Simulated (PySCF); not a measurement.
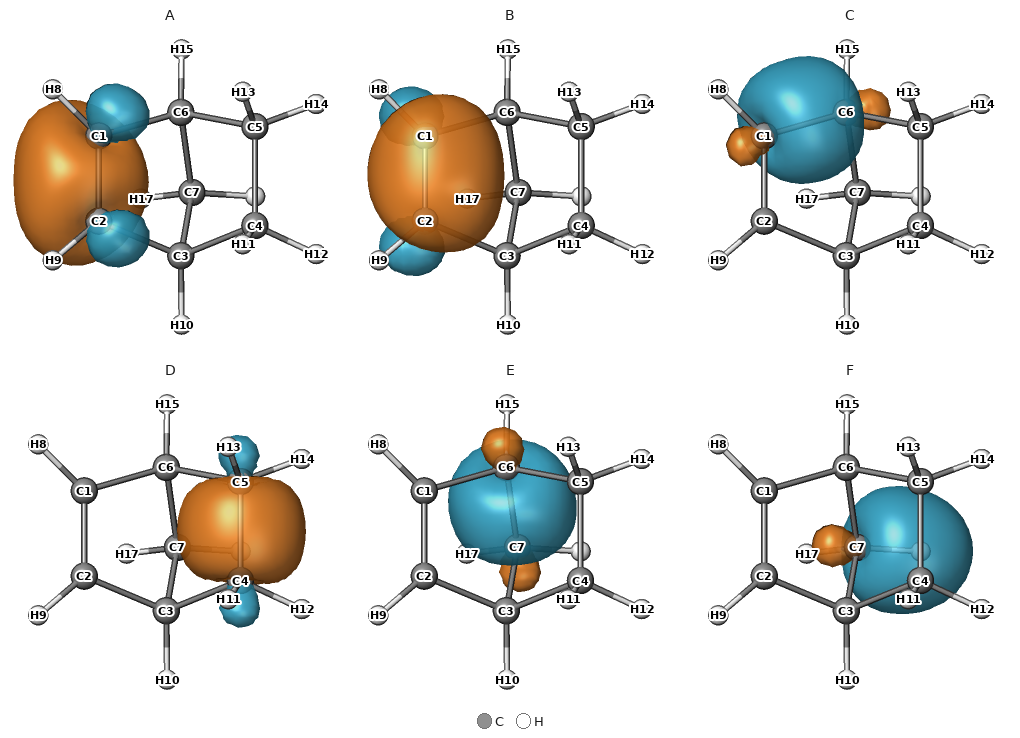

*C₇H₁₀, SMILES `C1=CC2CCC1C2`. Localised orbitals, occupied; each surface holds about 85 % of the orbital's density. Energies are diagonal elements of the Fock matrix.*

PySCF calculation, PBE/def2-SVP, gas phase; geometry: GFN2-xTB. No frequency check shows the geometry to be a minimum.

> What does each orbital represent in a Lewis picture?

By panel:
- A: bent (banana) bond C1–C2 (C1 49 %, C2 49 %; −10.5 eV)
- B: bent (banana) bond C1–C2 (C1 49 %, C2 49 %; −10.8 eV)
- C: σ bond C1–C6 (C1 49 %, C6 49 %; −12.4 eV)
- D: σ bond C5–C4 (C5 50 %, C4 50 %; −12.1 eV)
- E: σ bond C7–C6 (C7 49 %, C6 49 %; −12.1 eV)
- F: σ bond C7–H16 (C7 54 %, H16 45 %; −11.4 eV)

> Which localisation scheme gives orbitals like these: Pipek–Mezey, IBO or Foster–Boys?

Foster–Boys: it mixes σ and π into equivalent bent bonds, while the other two keep them apart.

> How do all the valence pairs divide up?

19 pairs: 17 σ bonds and 2 bent bonds.

Cost of the run: 17 s on 1 thread of Intel(R) Xeon(R) 6975P-C (Granite Rapids), with other jobs on the host, peak memory 0.56 GiB.
